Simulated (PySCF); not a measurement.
# What a change does: single-point calculation on H$_{2}$

System: H$_{2}$.
Method of run 1: RKS PBE-D4/def2-TZVPP, density fitting (PySCF 2.14.0).

The geometry comes from this level: PBE0-D4/def2-TZVP. Text and figures count atoms from 1; the logs count them from 0 in places.

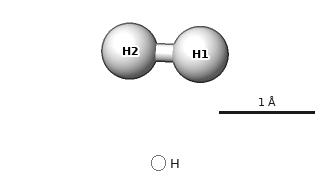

**Figure 1.** The structure (ball-and-stick view, seen at a tilt; atoms are numbered from 1 in the order of the input).

## The input, run 1
```python
import json, numpy as np
from pyscf import gto, scf, dft, mp, cc
EV, BOHR = 27.211386245988, 0.529177210903
mol = gto.M(atom="""
H -1.425266 0.594665 1.296836
H -1.409578 -0.138261 1.434608
""", basis="def2-tzvpp", charge=0, spin=0, max_memory=7225, verbose=0)
def mean_field(mol, dm=None):
    mf = dft.RKS(mol, xc="pbe").density_fit()
    mf.conv_tol = 1e-9; mf.grids.level = 4
    mf.kernel(dm0=dm)
    if not mf.converged: mf = mf.newton().run(mf.mo_coeff, mf.mo_occ)
    assert mf.converged
    return mf
def d4(mol):
    from pyscf.dispersion.dftd4 import DFTD4Dispersion
    real = gto.M(atom=[(mol.atom_pure_symbol(i), mol.atom_coord(i)) for i in range(2)], unit='B', charge=mol.charge, spin=None, basis='def2-svp', verbose=0)
    r = DFTD4Dispersion(real, xc="pbe", atm=True).get_dispersion(grad=True); return r["energy"], r["gradient"]
def energy_and_gradient(mol, dm=None):
    mf = mean_field(mol, dm); e, g = d4(mol)
    return mf, (mf.e_tot + e) * EV, (mf.nuc_grad_method().kernel()[:2] + g) * EV / BOHR
out = {}
mf = mean_field(mol); e = d4(mol)[0]
out.update(energy=(mf.e_tot + e) * EV, converged=True, dispersion=e * EV)
out['s2'] = mf.spin_square()[0]; out['nelec'] = mol.nelec
print(f"Total energy {out['energy']:.6f} eV, <S^2> {out['s2']:.4f}")
json.dump(out, open("out.json", "w"), default=float)
```

Command:
```bash
OMP_NUM_THREADS=4 python run.py
```

Hardware: 4 threads of INTEL XEON PLATINUM @ 2.10GHz, 23 GiB of memory available, shared host.

## Output (run 1)
```
Total energy -31.737579 eV, <S^2> 0.0000
```

For run 2 the input was changed thus:
```diff
-    mf = dft.RKS(mol, xc="pbe").density_fit()
+    mf = dft.RKS(mol, xc="pbe0").density_fit()
-    r = DFTD4Dispersion(real, xc="pbe", atm=True).get_dispersion(grad=True); return r["energy"], r["gradient"]
+    r = DFTD4Dispersion(real, xc="pbe0", atm=True).get_dispersion(grad=True); return r["energy"], r["gradient"]
```

What does this change do to the results?

The total energies belong to different models, so their difference says nothing on which is more stable or more accurate. The functional changes from PBE to PBE0.

## Output (run 2)
```
Total energy -31.798207 eV, <S^2> 0.0000
```

## The two runs side by side

```tsv
quantity	run 1	run 2
outcome	converged	converged
total energy (hartree)	−1.166335	−1.168563
basis functions	28	28
wall time (shared host)	0.7 s	0.8 s
```

Hardware used for the timed runs behind this: 4 threads of Intel Xeon Platinum 8581C. The machines were shared with other jobs.
